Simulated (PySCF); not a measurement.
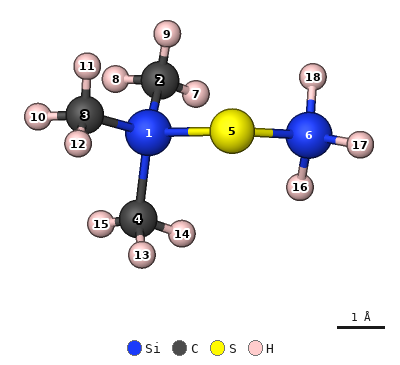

C3H12SSi2, before the relaxation. Style: ball-and-stick. Shown face on.

The start comes from GFN2-xTB. Its atoms were then displaced at random by about 0.03 Å.

These are results of PBE0-D3(BJ)/def2-SVP geometry optimisation, gas phase in PySCF 2.14.0, density-fitted response routines, not measurements.

```xyz
18

Si    0.3444    0.1729    0.4740
C     1.3049   -1.1332   -0.3658
C     0.7644    0.5521    2.2294
C     0.4438    1.8551   -0.5831
S    -1.8091   -0.4218    0.5892
Si   -2.2922   -1.1949   -1.3020
H     1.0592   -1.2781   -1.3940
H     2.4238   -0.8499   -0.3618
H     1.1979   -2.0501    0.2177
H     1.8322    0.9325    2.3268
H     0.7591   -0.3633    2.8665
H     0.1928    1.2843    2.7586
H    -0.3791    2.6446   -0.1710
H    -0.0411    1.6867   -1.5706
H     1.3394    2.2134   -0.6186
H    -1.8743   -0.2261   -2.3111
H    -3.7152   -1.3485   -1.2499
H    -1.6070   -2.4587   -1.4568
```

Q: Where does the relaxation end?

A: Over 6 geometry steps the energy falls by 1.164 eV. The largest move after the best rigid fit is that of C4, 0.14 Å. Largest moves by element: C 0.14 Å, H 0.13 Å, Si 0.12 Å, S 0.11 Å. Among the contacts that change: C4–H15 0.965 → 1.102 Å, Si1–C4 1.989 → 1.875 Å, C4–H13 1.213 → 1.101 Å, Si1–S5 2.237 → 2.178 Å. Among the angles between lasting bonds that change: H13–C4–H14 96.0° → 108.1°, Si1–C3–H12 119.3° → 110.9°, H14–C4–H15 115.3° → 107.9°. Cost: 80 s on 1 thread of Arm Neoverse V1 (shared host).

The structure at the end:

```xyz
18

Si    0.2517    0.2431    0.4751
C     1.2697   -1.1076   -0.3377
C     0.8273    0.5583    2.2293
C     0.3154    1.8157   -0.5445
S    -1.8179   -0.3993    0.6955
Si   -2.2166   -1.1730   -1.2586
H     0.9544   -1.2932   -1.3763
H     2.3317   -0.8129   -0.3606
H     1.1846   -2.0530    0.2193
H     1.8632    0.9341    2.2316
H     0.7925   -0.3658    2.8260
H     0.1909    1.3086    2.7231
H    -0.2946    2.6067   -0.0822
H    -0.0595    1.6481   -1.5656
H     1.3535    2.1784   -0.6197
H    -1.7466   -0.2359   -2.3258
H    -3.6945   -1.3389   -1.3636
H    -1.5616   -2.4966   -1.4875
```

After the run, drawn alike:

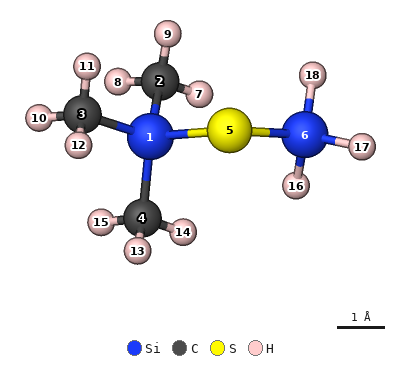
